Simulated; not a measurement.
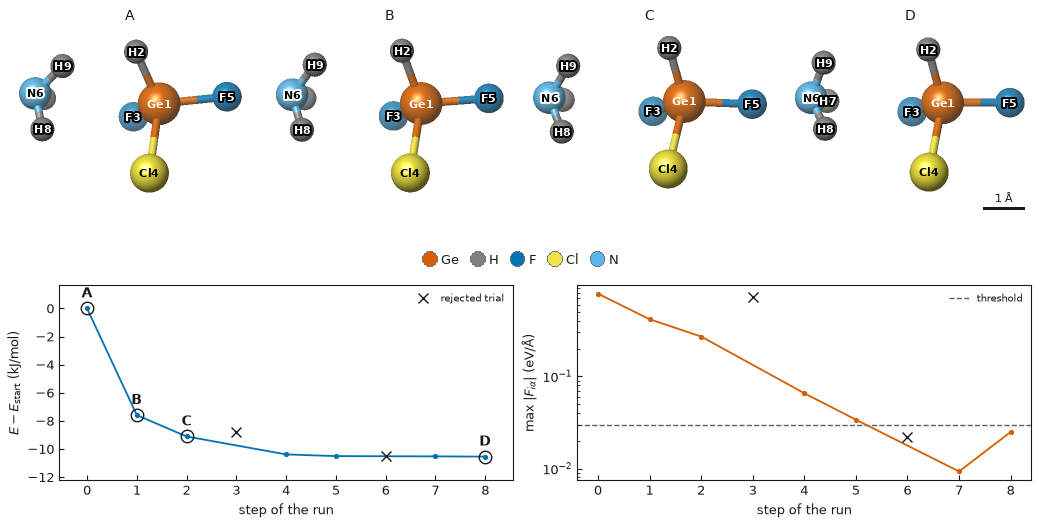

Frames of a relaxation of GeNH$_{4}$ClF$_{2}$, marked on the history of the run. The picture is a ball-and-stick view, seen from a free direction.

The run was meant to prepare an end point of a later path (reaction) calculation, from a guessed geometry; whether the relaxed structure still is that end point isn't judged here.

All numbers below come from RKS r2SCAN/def2-SVP.

The input:
```yaml
crystal:
  periodic: [false, false, false]
  atoms:
    - { symbol: Ge, position_ang: [-0.160059, -0.105805, -0.032879] }
    - { symbol: H, position_ang: [-0.267245, -0.050517, 1.499885] }
    - { symbol: F, position_ang: [1.478773, -0.03984, -0.566054] }
    - { symbol: Cl, position_ang: [-1.28612, 1.380373, -1.062937] }
    - { symbol: F, position_ang: [-0.714514, -1.631611, -0.610262] }
    - { symbol: "N", position_ang: [1.101638, 2.319981, 1.452463] }
    - { symbol: H, position_ang: [1.845619, 1.829065, 0.956936] }
    - { symbol: H, position_ang: [0.52489, 2.783242, 0.751451] }
    - { symbol: H, position_ang: [0.511818, 1.601113, 1.909196] }
basis:
  gaussian: { orbitals: def2-SVP }
hamiltonian:
  xc: r2scan
relax:
  f_tol: 0.03
  max_steps: 50
```

Launched with:
```bash
dft run input.yaml --threads 4 --pin off --max-ram 5120MiB --backend cpu --events-out ev --progress --plain --runs-dir out
```

> What happens along the run?

The atom that moves furthest after the best rigid fit is H9 (0.48 Å). Largest moves by element: H 0.48 Å, F 0.19 Å, N 0.16 Å, Ge 0.09 Å, Cl 0.03 Å. Among the contacts that change: Ge1–H2 1.538 → 1.517 Å, N6–H9 1.036 → 1.018 Å. The energy falls by 10.5 kJ/mol in 6 accepted moves (8 points after the start). Largest force component: 0.79 eV/Å at the start, 0.025 eV/Å at the end. The line search rejected the trial steps at points 3, 6 of the run, counted from 0. From step 0 to 1: H9 moves most (0.20 Å), energy −7.58 kJ/mol. From step 1 to 2: H2 moves most (0.20 Å), energy −1.52 kJ/mol. From step 2 to 8: H9 moves most (0.15 Å), energy −1.43 kJ/mol.

Cost: the r2SCAN/def2-SVP relaxation behind this (9 atoms in its input) took 21 s on 4 threads of Arm Neoverse V2, with a peak memory of 0.2 GiB. The host was shared, so the time is rough. The program was a development build.
